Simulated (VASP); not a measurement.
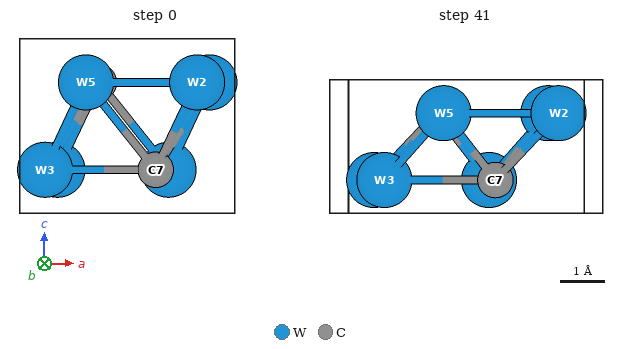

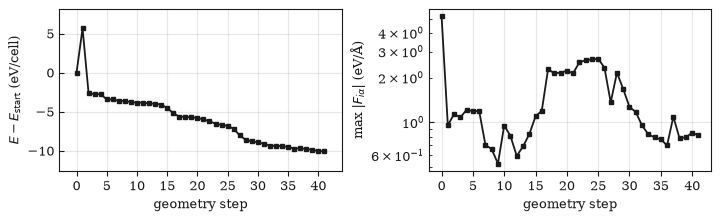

First and last geometry of a relaxation of solid W$_{3}$C (a generated structure, set up in Cmcm), with the history of the run. Style: ball-and-stick. Shown: the cell of the calculation, along the b axis.

The run lets cell and atoms move.

All numbers below come from Kohn-Sham DFT of a periodic cell, PBE, VASP PAW PBE potentials, recommended in VASP 6.6.1.

Input
```
SYSTEM = W3C
ALGO = Fast
EDIFF = 1E-6
EDIFFG = -0.04
ENCUT = 600
GGA = PE
IBRION = 2
ISIF = 3
ISMEAR = 0
LASPH = .True.
LCHARG = .False.
LREAL = .False.
LWAVE = .False.
NELM = 100
NSW = 90
PREC = Accurate
SIGMA = 0.1
```

Run as
```bash
cat potpaw_PBE.64/W_sv/POTCAR potpaw_PBE.64/C/POTCAR > POTCAR
mpirun -np 1 vasp_std > vasp.out
```

### Did the run converge, and what did it change?

The run was cut off at its time limit before the relaxation converged, so the last structure is only a point on the way. The largest moves relative to the cell, 0.78 Å, are those of W atoms. By element the largest moves are W 0.78 Å, C 0.08 Å. Cell: a = b 5.324 → 6.135 Å (+15.2 %), c 3.997 → 3.058 Å (−23.5 %), γ 112.4° → 104.4°. Volume +6.5 %. Near-neighbour distances that change, for instance: W–W 2.521 → 4.640 Å, W–W 3.688 → 2.603 Å, W–W 3.997 → 3.058 Å, C–W 2.985 → 3.763 Å. New bonds form, among them: W–W (3.69 → 2.60 Å). Bonds break, among them: W–W (2.52 → 4.64 Å). Among the angles between lasting bonds that change: W–C–W 80.4° → 61.6°, W–C–W 165.7° → 178.7°, W–C–W 59.3° → 70.0°. The space group stays Cmcm (No. 63). Over 41 geometry steps the energy falls by 10.057 eV per cell of the calculation. Largest force component: 5.2 eV/Å at the start, 0.82 eV/Å at the end. Pressure: 39.70 GPa at the start and 1.23 GPa at the end. At step 1 the optimiser overshot: the energy rose above the start, and later steps came back.

Cost: the PBE cell relaxation behind this (8 atoms in its input) was stopped at its time limit after 57 min of wall time on one MPI rank of Intel Xeon 6975P-C (Granite Rapids). The host was shared with other jobs.
